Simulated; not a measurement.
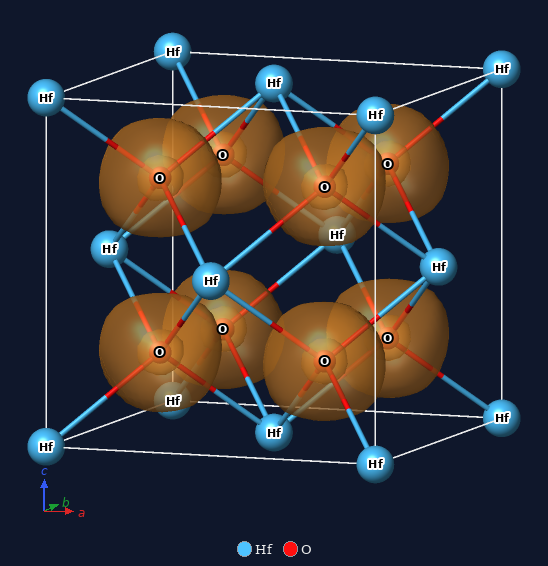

Figure. HfO$_{2}$. Isosurface of the electron localisation function at 0.65 (orange), seen slightly off an axis. Only the valence region is drawn (cores and ρ < 0.01 e/Å³ removed). Sticks mark near contacts.

Space group Fm-3m; a generated structure, not necessarily the stable one.

Theory: DFT HSE06, scalar-relativistic, plane waves, PAW.

Question: What do the ELF domains correspond to?

Answer: At this value the surface marks out eight regions wrapped around O (the valence shell of each), counted in one cell of 12 atoms. Regions shared between cells count once. Along the contacts the grid gives the following. Hf–O (2.21 Å): the ELF peaks at about 0.85 in the valence shell of O, 0.6 Å from its nucleus, and drops to about 0.15 between the two atoms (no shared electron pair shows on this line).

Timing: the HSE06 single point behind this (12 atoms in its input) took 38 s (wall time) on 12 threads of Arm Neoverse N1, with a peak memory of 3.8 GiB. The host was shared with other jobs. The program was a development build.
